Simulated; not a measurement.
# Single-point calculation of AlNi

- system: AlNi (P6₃/mmc, 4 atoms in the cell)
- method: DFT r2SCAN, scalar-relativistic, plane waves, PAW, spin-polarised

The structure was made by swapping elements on the sites of another compound; it need not be a known phase. It belongs to a series of runs on one base structure; here: nickel arsenide type (P6_3/mmc, No. 194). Figures and captions count atoms from 1; the log counts them from 0 in places.

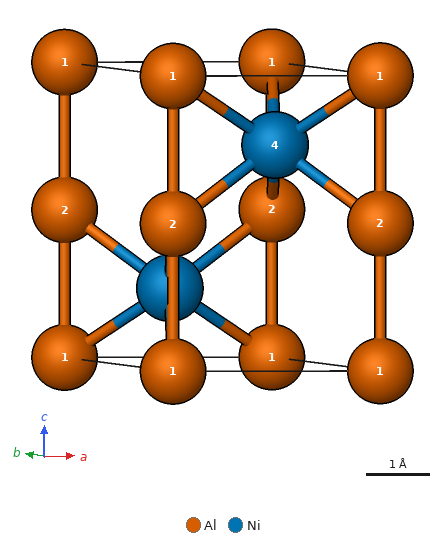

Fig. 1: The structure (ball-and-stick view of the cell of the calculation, seen at an oblique angle; atoms are numbered from 1 in the order of the input). Near neighbours in the crystal (not all of them lie inside the picture): Al has 2 Al at 2.37 Å and 6 Ni at 2.25 Å; Ni has 6 Al at 2.25 Å.

Key numbers:

| quantity | value |
| --- | --- |
| outcome | converged |
| space group (tolerance 0.01 Å) | P6₃/mmc (194) |
| electrons treated | 42 |
| free energy | −12769.9052 eV |
| Fermi energy | 14.799 eV |
| gap on the k-point mesh | none (metallic) |
| net moment of the cell | 0.00 μB |
| integrated absolute moment | 0.00 μB |
| pressure | 46.83 GPa |
| largest force (length of the vector) | under 0.001 eV/Å |
| hardware | 1 thread of Arm Neoverse V2, 24 GiB of memory available, shared host |
| wall time | 20 s |
| peak memory | 0.43 GiB |

Notes:

The electronic state found may not be the lowest one. Warnings of the run: some starting moments were not kept; the state was not tested for a lower one. The cell is under a pressure of 47 GPa at this level, so it is not at its equilibrium volume.

Input file:
```yaml
crystal:
  lattice:
    - [3.3122426195, 0.0, 0.0]
    - [-1.6561213097, 2.8684862519, 0.0]
    - [0.0, 0.0, 4.7317755675]
  atoms:
    - { symbol: Al, position: [0.0, 0.0, 0.0] }
    - { symbol: Al, position: [0.0, 0.0, 0.5] }
    - { symbol: Ni, position: [0.3333333333, 0.6666666667, 0.25], spin: 2.0 }
    - { symbol: Ni, position: [0.6666666667, 0.3333333333, 0.75], spin: 2.0 }
basis:
  ecutwfc: 500
kpoints:
  mp_grid: { grid: [6, 6, 4] }
hamiltonian:
  xc: r2scan
scf:
  occupations: { method: gaussian, width: 0.1 }
  lower_state_search: "off"
output:
  forces: true
  stress: true
  eigenvalues: true
  populations: true
magnetization:
  spin_polarized: true
```

Launch command:
```bash
dft run input.yaml --threads 1 --pin off --max-ram 3072MiB --backend cpu --events-out ev --progress --plain --runs-dir out
```

Log:
```
Engine: dft, aarch64-unknown-linux-gnu
Pseudopotentials: kind: paw
Pseudopotential: Al, paw, valence charge 3, recommended cutoff 500 eV (meta_gga), Al.paw
Pseudopotential: Ni, paw, valence charge 18, recommended cutoff 500 eV (meta_gga), Ni.paw
Functional definition: r2SCAN
  parameter k0 = 0.174
  parameter k1 = 0.065
  parameter a1 = 4.9479
  exchange = r2scan_x(k0 = k0, k1 = k1, a1 = a1)
  correlation = r2scan_c
Crystal: 4 atoms, lattice volume = 44.957 Å³
Basis set: ecut = 500 eV, 1133 PW (Γ), exchange–correlation on 100×100×144 points (64 copies of the dense FFT grid, shifted against one another)
Bands: 28, of which v1, the nominal top of the filled ones, is band 21 counted from 1 (20 counted from 0)
Symmetry: 24 space group operations
Space group: P63/mmc (ITA 194), of the structure as read, at distance tolerance 3.6e-5 Å
Magnetic group: BNS 194.263 (UNI 1493), of the structure as read, at distance tolerance 3.6e-5 Å
k-points: 21 of 144
Non-local potential: Al, projectors of the file, l = 0: 2, l = 1: 2, l = 2: 1
Non-local potential: Ni, projectors of the file, l = 0: 3, l = 1: 2, l = 2: 3, l = 3: 1
PAW form: soft (Blöchl's): semilocal exchange-correlation on the pseudo side does not see the compensation charge
PAW frozen core: Al, regenerated for the run's functional (the file was generated under x = pbe(κ = 0.804, μ = 0.2195149727645171), c = pbe(β = 0.06672455060314922))
PAW frozen core: Ni, regenerated for the run's functional (the file was generated under x = pbe(κ = 0.804, μ = 0.2195149727645171), c = pbe(β = 0.06672455060314922))
PAW one-centre angular grid: Al, 302 points (default); XC on 160 Gauss nodes
PAW one-centre angular grid: Ni, 590 points (default); XC on 160 Gauss nodes
Initial density: superposition of atomic densities (chi_scale 0.1, normalization cell)
Starting moments: Σ|m| = 4 μB on 2 of 4 sites
Initial wavefunctions: pseudopotential atomic-orbital guess
Functional: x = r2scan, c = r2scan; τ floored in thin density (d = 2e-4 eV/Å³)
SCF iter   1: F=-12766.605531 eV  HF=-12768.641754 eV  |F-HF|=2.04e0  |Δ(HF+E_count)|=         —  Δρ=2.00e-1 (↑8.96e-2 ↓2.00e-1)  dr2=4.92e0  dr2_τ=1.07e-1  dr2_m=8.45e0  M=0.770 μB ∫|m|=1.152 μB  β_m=0.30  ethr=3.10e-3  ⟨swp⟩=6.0  Hψ=5296  notcnv=0
preconditioner: auto → Kerker (q_TF=auto, 2.698 Å⁻¹)  [metal: Δε(μ)=0.070 eV  Ē_g=9.910 eV  σ=0.100 eV  W_gap=0.37  n_scr=22 (ndim 8)  ℏωp=28.2 eV  f_vac=0.000  D(μ)=2.91/eV (n_scr^D=22)]
spin=Collinear: Kerker preconditioning applied to the charge; magnetization (m = ρ↑ − ρ↓) channel mixes plain (no charge-response kernel on spin).
SCF iter   2: F=-12769.323308 eV  HF=-12768.353465 eV  |F-HF|=9.70e-1  |Δ(HF+E_count)|=   2.88e-1  Δρ=1.29e-1 (↑1.29e-1 ↓1.28e-1)  dr2=3.92e-1  dr2_τ=2.49e-2  dr2_m=6.71e0  M=1.129 μB ∫|m|=1.443 μB  β_m=0.42  ethr=3.10e-3  ⟨swp⟩=2.8  Hψ=2506  notcnv=0  defer=64
Mixer restart at iter 2: flushing history
spin-set hold released at iteration 2 (the charge has settled, or the pull on large starting moments outlasts its swing): the magnetisation degrees of freedom join the quasi-Newton model from the next iteration; the mixer history was flushed
SCF iter   3: F=-12769.413620 eV  HF=-12768.909123 eV  |F-HF|=5.04e-1  |Δ(HF+E_count)|=   5.56e-1  Δρ=1.05e-1 (↑8.05e-2 ↓1.05e-1)  dr2=6.02e-1  dr2_τ=1.46e-2  dr2_m=3.47e0  M=0.731 μB ∫|m|=1.165 μB  β_m=0.33  ethr=9.34e-4  ⟨swp⟩=2.4  Hψ=2033  notcnv=0  defer=64  κ⁻¹=1.0e0(r=1)
SCF iter   4: F=-12769.766080 eV  HF=-12769.348608 eV  |F-HF|=4.17e-1  |Δ(HF+E_count)|=   4.39e-1  Δρ=2.78e-2 (↑2.78e-2 ↓1.45e-2)  dr2=1.09e-1  dr2_τ=2.06e-3  dr2_m=1.52e-1  M=0.310 μB ∫|m|=0.726 μB  β_m=0.30  ethr=9.34e-4  ⟨swp⟩=2.5  Hψ=2157  notcnv=0  defer=64  κ⁻¹=1.4e-1(r=2)
SCF iter   5: F=-12769.848134 eV  HF=-12769.531662 eV  |F-HF|=3.16e-1  |Δ(HF+E_count)|=   1.83e-1  Δρ=7.00e-3 (↑7.00e-3 ↓4.86e-3)  dr2=4.39e-2  dr2_τ=2.26e-4  dr2_m=3.43e-3  M=0.180 μB ∫|m|=0.508 μB  β_m=0.30  ethr=2.59e-4  ⟨swp⟩=2.8  Hψ=2499  notcnv=0  defer=66  κ⁻¹=1.9e-3(r=3)
SCF iter   6: F=-12769.891894 eV  HF=-12769.858591 eV  |F-HF|=3.33e-2  |Δ(HF+E_count)|=   3.27e-1  Δρ=7.98e-3 (↑7.98e-3 ↓4.76e-3)  dr2=9.01e-3  dr2_τ=1.89e-4  dr2_m=1.45e-2  M=0.098 μB ∫|m|=0.290 μB  β_m=0.35  ethr=1.05e-4  ⟨swp⟩=2.0  Hψ=2480  notcnv=0  defer=66  κ⁻¹=7.7e-4(r=4)
SCF iter   7: F=-12769.894962 eV  HF=-12769.898224 eV  |F-HF|=3.26e-3  |Δ(HF+E_count)|=   3.96e-2  Δρ=5.03e-3 (↑5.03e-3 ↓3.59e-3)  dr2=1.94e-2  dr2_τ=3.95e-5  dr2_m=1.54e-3  M=-0.004 μB ∫|m|=0.091 μB  β_m=0.68  ethr=2.14e-5  ⟨swp⟩=2.1  Hψ=2566  notcnv=0  defer=66  κ⁻¹=7.9e-5(r=5)
SCF iter   8: F=-12769.904311 eV  HF=-12769.900792 eV  |F-HF|=3.52e-3  |Δ(HF+E_count)|=   2.57e-3  Δρ=2.61e-3 (↑1.86e-3 ↓2.61e-3)  dr2=8.00e-4  dr2_τ=2.15e-5  dr2_m=1.88e-3  M=0.005 μB ∫|m|=0.053 μB  β_m=0.34  ethr=2.14e-5  ⟨swp⟩=2.0  Hψ=2155  notcnv=0  defer=66  κ⁻¹=6.5e-5(r=6)
SCF iter   9: F=-12769.904794 eV  HF=-12769.903166 eV  |F-HF|=1.63e-3  |Δ(HF+E_count)|=   2.37e-3  Δρ=9.65e-4 (↑9.65e-4 ↓5.49e-4)  dr2=3.69e-4  dr2_τ=2.51e-6  dr2_m=1.01e-4  M=0.015 μB ∫|m|=0.031 μB  β_m=1.08  ethr=1.90e-6  ⟨swp⟩=2.0  Hψ=2041  notcnv=0  defer=66  κ⁻¹=7.8e-6(r=7)
SCF iter  10: F=-12769.905098 eV  HF=-12769.904941 eV  |F-HF|=1.57e-4  |Δ(HF+E_count)|=   1.78e-3  Δρ=5.60e-4 (↑2.49e-4 ↓5.60e-4)  dr2=1.76e-4  dr2_τ=3.70e-7  dr2_m=1.97e-5  M=0.010 μB ∫|m|=0.016 μB  β_m=1.10  ethr=8.78e-7  ⟨swp⟩=2.0  Hψ=2163  notcnv=0  defer=66  κ⁻¹=4.0e-6(r=8)
SCF iter  11: F=-12769.905035 eV  HF=-12769.905145 eV  |F-HF|=1.10e-4  |Δ(HF+E_count)|=   2.04e-4  Δρ=7.35e-4 (↑3.62e-4 ↓7.35e-4)  dr2=3.66e-4  dr2_τ=4.91e-7  dr2_m=1.85e-5  M=0.007 μB ∫|m|=0.009 μB  β_m=0.55  ethr=4.18e-7  ⟨swp⟩=2.2  Hψ=1775  notcnv=0  defer=66  κ⁻¹=1.2e-6(r=8)
SCF iter  12: F=-12769.905112 eV  HF=-12769.905171 eV  |F-HF|=5.89e-5  |Δ(HF+E_count)|=   2.57e-5  Δρ=2.96e-4 (↑2.96e-4 ↓2.16e-4)  dr2=8.97e-5  dr2_τ=1.97e-7  dr2_m=1.99e-6  M=-0.000 μB ∫|m|=0.002 μB  β_m=0.30  ethr=4.18e-7  ⟨swp⟩=2.5  Hψ=2085  notcnv=0  defer=66  κ⁻¹=1.7e-6(r=8)
SCF iter  13: F=-12769.905145 eV  HF=-12769.905142 eV  |F-HF|=3.87e-6  |Δ(HF+E_count)|=   2.91e-5  Δρ=2.46e-4 (↑2.46e-4 ↓1.16e-4)  dr2=3.28e-5  dr2_τ=7.45e-8  dr2_m=2.00e-6  M=-0.001 μB ∫|m|=0.001 μB  β_m=0.99  ethr=2.14e-7  ⟨swp⟩=2.0  Hψ=1625  notcnv=0  defer=66  κ⁻¹=1.0e-6(r=8)
SCF iter  14: F=-12769.905149 eV  HF=-12769.905156 eV  |F-HF|=7.05e-6  |Δ(HF+E_count)|=   1.40e-5  Δρ=1.66e-4 (↑1.54e-4 ↓1.66e-4)  dr2=2.80e-5  dr2_τ=2.43e-8  dr2_m=4.38e-8  M=-0.001 μB ∫|m|=0.001 μB  β_m=1.20  ethr=7.81e-8  ⟨swp⟩=1.0  Hψ=1110  notcnv=0  defer=66  κ⁻¹=2.7e-6(r=8)
SCF iter  15: F=-12769.905155 eV  HF=-12769.905158 eV  |F-HF|=3.05e-6  |Δ(HF+E_count)|=   2.32e-6  Δρ=9.85e-5 (↑8.51e-5 ↓9.85e-5)  dr2=9.32e-6  dr2_τ=8.36e-9  dr2_m=2.46e-8  M=-0.000 μB ∫|m|=0.001 μB  β_m=1.20  ethr=6.67e-8  ⟨swp⟩=1.0  Hψ=1110  notcnv=0  defer=66  κ⁻¹=1.6e-6(r=8)
SCF iter  16: F=-12769.905158 eV  HF=-12769.905158 eV  |F-HF|=1.09e-7  |Δ(HF+E_count)|=   6.33e-8  Δρ=1.14e-5 (↑9.58e-6 ↓1.14e-5)  dr2=1.12e-7  dr2_τ=2.05e-10  dr2_m=1.33e-9  M=0.000 μB ∫|m|=0.000 μB  β_m=0.37  ethr=2.22e-8  ⟨swp⟩=2.1  Hψ=1590  notcnv=0  defer=66  κ⁻¹=2.4e-6(r=8)
iter 17 did not close the SCF: its close was put off for a magnetic moment that had not settled (scf_convergence_deferred on its scf_iter line)
SCF iter  17: F=-12769.905158 eV  HF=-12769.905158 eV  |F-HF|=5.80e-8  |Δ(HF+E_count)|=   8.55e-8  Δρ=7.18e-6 (↑6.59e-6 ↓7.18e-6)  dr2=3.91e-8  dr2_τ=1.05e-10  dr2_m=1.34e-9  M=-0.000 μB ∫|m|=0.000 μB  β_m=1.20  ethr=2.38e-10  ⟨swp⟩=9.2  Hψ=5413  notcnv=0  κ⁻¹=1.7e-6(r=8)
iter 18 did not close the SCF: its close was put off for a magnetic moment that had not settled (scf_convergence_deferred on its scf_iter line)
SCF iter  18: F=-12769.905158 eV  HF=-12769.905158 eV  |F-HF|=1.77e-8  |Δ(HF+E_count)|=   5.48e-8  Δρ=1.53e-6 (↑1.53e-6 ↓1.15e-6)  dr2=1.51e-9  dr2_τ=3.30e-11  dr2_m=2.52e-10  M=-0.000 μB ∫|m|=0.000 μB  β_m=0.39  ethr=9.30e-11  ⟨swp⟩=2.8  Hψ=4384  notcnv=0  κ⁻¹=2.1e-6(r=8)
iter 19 did not close the SCF: its close was put off for a magnetic moment that had not settled (scf_convergence_deferred on its scf_iter line)
SCF iter  19: F=-12769.905158 eV  HF=-12769.905158 eV  |F-HF|=5.12e-9  |Δ(HF+E_count)|=   1.47e-8  Δρ=1.28e-6 (↑1.28e-6 ↓6.43e-7)  dr2=5.45e-10  dr2_τ=2.66e-12  dr2_m=1.40e-10  M=-0.000 μB ∫|m|=0.000 μB  β_m=0.30  ethr=3.59e-12  ⟨swp⟩=1.4  Hψ=3392  notcnv=0  κ⁻¹=2.2e-7(r=8)
iter 20 did not close the SCF: its close was put off for a magnetic moment that had not settled (scf_convergence_deferred on its scf_iter line)
SCF iter  20: F=-12769.905158 eV  HF=-12769.905158 eV  |F-HF|=9.97e-10  |Δ(HF+E_count)|=   4.76e-9  Δρ=8.34e-7 (↑8.34e-7 ↓3.22e-7)  dr2=2.03e-10  dr2_τ=1.17e-12  dr2_m=4.88e-11  M=-0.000 μB ∫|m|=0.000 μB  β_m=0.30  ethr=1.30e-12  ⟨swp⟩=1.4  Hψ=3413  notcnv=0  κ⁻¹=3.2e-7(r=8)
SCF iter  21: F=-12769.905158 eV  HF=-12769.905158 eV  |F-HF|=1.22e-10  |Δ(HF+E_count)|=  9.99e-10  Δρ=3.78e-7 (↑3.78e-7 ↓2.60e-7)  dr2=4.60e-11  dr2_τ=6.10e-13  dr2_m=2.61e-11  M=-0.000 μB ∫|m|=0.000 μB  ethr=1.00e-12  ⟨swp⟩=1.1  Hψ=3344  notcnv=0
WARN: the starting moments were not kept: the SCF closed with an absolute magnetisation of 9.3e-6 μB, where they sum to 4 μB in size (2 sites). That is at most 0.1 of that sum. Measured as dr2_m measures the in/out step, that magnetisation stands 2.3e-11 eV from none, at or under the dr2_threshold of 1.0e-7 eV: it is no larger than a step whose dr2_m would equal this threshold. The system may hold no moment; this SCF shows only that its start led to no more than that. To try another start: raise the starting moments (crystal.atoms[].spin, magnetization.per_species, magnetization.initial_magnetization, or on a non-collinear deck that types none of these the spinor_matrix: blocks that start its atoms; where the total moment is fixed, keep their sum and leave initial_magnetization as it is; typed ones take the place of any that the run laid by itself, positive ones on a crystal's lanthanoids without a Hubbard term where scf.initial_density.shell_occupations: [] is typed) or, if the notice of its spin-set hold's release reads "site moments contracting" or "site moments show no strong build", lengthen the hold (scf.mixing.spin_hold: { on: { confirm: 4 } }). Each may lead to a state that holds a moment. A second SCF, from the converged charge density, with the starting moments and any scf.initial_density.shell_occupations laid on it anew, would have followed, and was not run: the deck does not ask for one (magnetization.retry_lost_moments is false, the default). To let it run, set magnetization.retry_lost_moments: true and run the deck again, where that key's refused combinations let it; where memory then withholds it, that run's warning says so.
SCF 1 converged in 21 iterations: F = -12769.905158 eV  dr2 = 4.60e-11
  greatest PAW one-centre occupation: 1.002 electrons in one spin orbital (limit 2), on the Ni atom at site 3 (counted from 0), in its partial waves of l = 1
```

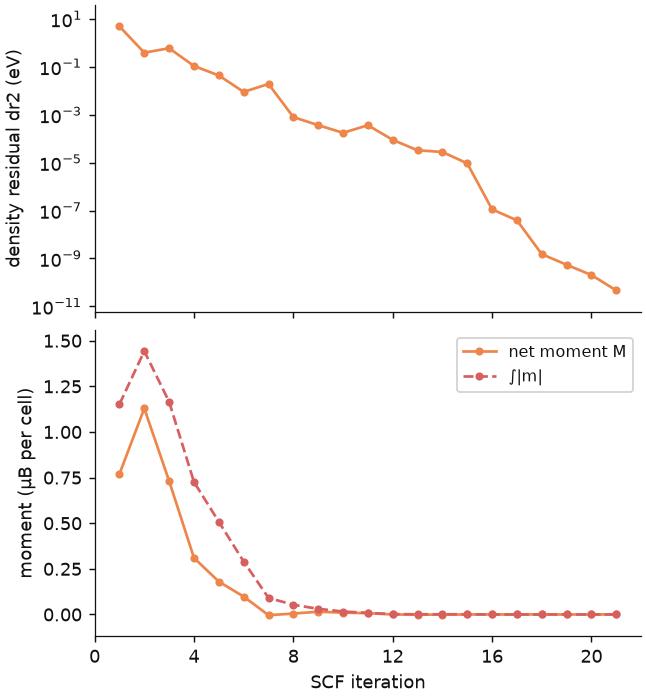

Fig. 2: Convergence of the self-consistent field: density residual dr2 and magnetic moment against the SCF iteration. The residual falls unevenly and jumps up by a factor of two or more 2 times on the way down. The net moment goes from 0.8 to 0.0 μB per cell, and ∫|m| falls to zero.

```
this state was not tested for a lower state beside it, because the mixer in use, unlike msr1, does not test its closes by its own steps (another_mixer; see scf.mixing.algorithm and scf.lower_state_search)
SCF converged after 21 iterations
Magnetization: -0.0000 μB (21.0000 up, 21.0000 down)
Absolute magnetization: 0.0000 μB (∫|ρ↑−ρ↓|, with the PAW one-centre terms)
Spin contamination: 0.0000 ħ² per cell (⟨S²⟩ above its minimum at these occupations)
Per-site moments (μB) at R_I (Å): [(-6.99916235170336e-7, 0.9275601591374174), (-6.999162348591329e-7, 0.9275601591374174), (-1.6691542176685469e-6, 0.9275601591374174), (-1.6691542175635567e-6, 0.9275601591374174)]
Free energy (F): -12769.905158 eV
Harris-Foulkes:  -12769.905158 eV  (|F-HF|=1.22e-10)
Internal energy: -12769.895945 eV  (E = F + TS)
E sigma→0 (E₀):  -12769.900551 eV
Entropy (-TS):   -0.009213 eV (-2.303 meV/atom)
Fermi energy:    14.798528 eV
--- Per-component energies (eV) ---
  E_band       = -698.210613
  E_kinetic    = 637.446241
  E_local      = -8695.692884  (includes V_loc(G=0)·N_el)
  E_nonlocal   = 1313.116780
  E_hartree    = 3741.500277
  E_xc         = -237.810611
  E_vxc        = -307.361325  (∫ρ·V_xc dr)
  E_paw        = -4247.483668  (= ΣΔE_a)
  E_vpaw       = -1150.266155  (= ΣTr[D̂ρ^β])
  E_aug_tail   = 0.000455  (compensation charges beyond the density's cutoff)
  E_vtau       = 21.546528  (kinetic-family band-sum trace: ∫τ·v_τ [+ j·A + Jᵃ·Aᵃ] dr)
  E_ewald      = -5280.252183
  E_core_change = -0.720353  (= ΣΔE_core)
  E_smearing   = -0.009213  (= −TS)
  E_closure    = -0.000000  (closes the sum)
  Σ components = -12769.905158   (vs F -12769.905158, Δ=0.00e0)
--- Forces (eV/Å), atoms counted from 1 ---
  atom   1  Al    -0.00000000     0.00000000     0.00000000
  atom   2  Al     0.00000000     0.00000000     0.00000000
  atom   3  Ni     0.00000000     0.00000000     0.00000000
  atom   4  Ni    -0.00000000    -0.00000000     0.00000000
  max |Σ_I F_I| component: 1.44e-30 eV/Å
--- Stress (GPa, compression-positive) ---
       39.352258       0.000000       0.000000
       -0.000000      39.352258       0.000000
        0.000000       0.000000      61.786264
  P = ⅓ Tr σ = 46.8303 GPa (468.303 kbar)
--- Band table (eV; the first three rows and the last of 42) ---
  k-point 0 ↑: bands = ["-92.4641", "-92.4623", "-51.4799", "-51.4799", "-51.4739", "-51.4739", "-51.3283", "-51.3056", "2.7245", "8.1470", "9.8629", "11.1673", "11.1673", "11.6704", "11.6704", "11.7582", "11.7582", "12.0442", "12.5262", "12.5262", "14.2095", "21.0800", "21.0800", "21.6245", "21.6245", "22.5640", "26.5261", "26.5261"]
  k-point 1 ↑: bands = ["-92.4639", "-92.4626", "-51.4790", "-51.4790", "-51.4748", "-51.4748", "-51.3250", "-51.3089", "3.1674", "6.4385", "10.8982", "11.1223", "11.1223", "11.4793", "11.4793", "11.9275", "11.9915", "11.9915", "12.5375", "12.5375", "15.6190", "21.3847", "21.3847", "21.7063", "21.7063", "21.7598", "25.0225", "25.0225"]
  k-point 2 ↑: bands = ["-92.4632", "-92.4632", "-51.4769", "-51.4769", "-51.4769", "-51.4769", "-51.3169", "-51.3169", "4.4584", "4.4584", "11.2086", "11.2086", "11.2086", "11.2086", "11.5780", "11.5780", "12.3603", "12.3603", "12.3603", "12.3603", "18.8689", "18.8689", "21.7836", "21.7836", "21.7836", "21.7836", "24.9641", "24.9641"]
  k-point 20 ↓: bands = ["-92.4631", "-92.4631", "-51.4814", "-51.4814", "-51.4814", "-51.4814", "-51.3159", "-51.3159", "8.2658", "8.2658", "9.8652", "9.8652", "10.6940", "10.6940", "11.8403", "11.8403", "12.5933", "12.5933", "12.9756", "12.9756", "13.9743", "13.9743", "14.4302", "14.4302", "24.1659", "24.1659", "24.3225", "24.3225"]
--- Löwdin populations: 4 sites ---
  site symbol       q [e]    m [muB]
     0     Al      3.2334    -0.0000
     1     Al      3.2334    -0.0000
     2     Ni     17.6135    -0.0000
     3     Ni     17.6135    -0.0000
  spilling = 0.007289 (of n_electrons = 42.000000)
```

File populations.tsv:
```
# site	symbol	l	j	q_up	q_dn
# orbitals = lowdin
# n_electrons = 42.000000
# spilling = 0.007289
0	Al	0_3S	-	0.461591	0.461591
0	Al	1_3P	-	1.155117	1.155118
1	Al	0_3S	-	0.461591	0.461591
1	Al	1_3P	-	1.155117	1.155118
2	Ni	0_3S	-	0.985520	0.985520
2	Ni	0_4S	-	0.282638	0.282639
2	Ni	1_3P	-	2.990558	2.990558
2	Ni	2_3D	-	4.548041	4.548043
3	Ni	0_3S	-	0.985520	0.985520
3	Ni	0_4S	-	0.282638	0.282639
3	Ni	1_3P	-	2.990558	2.990558
3	Ni	2_3D	-	4.548041	4.548043
```
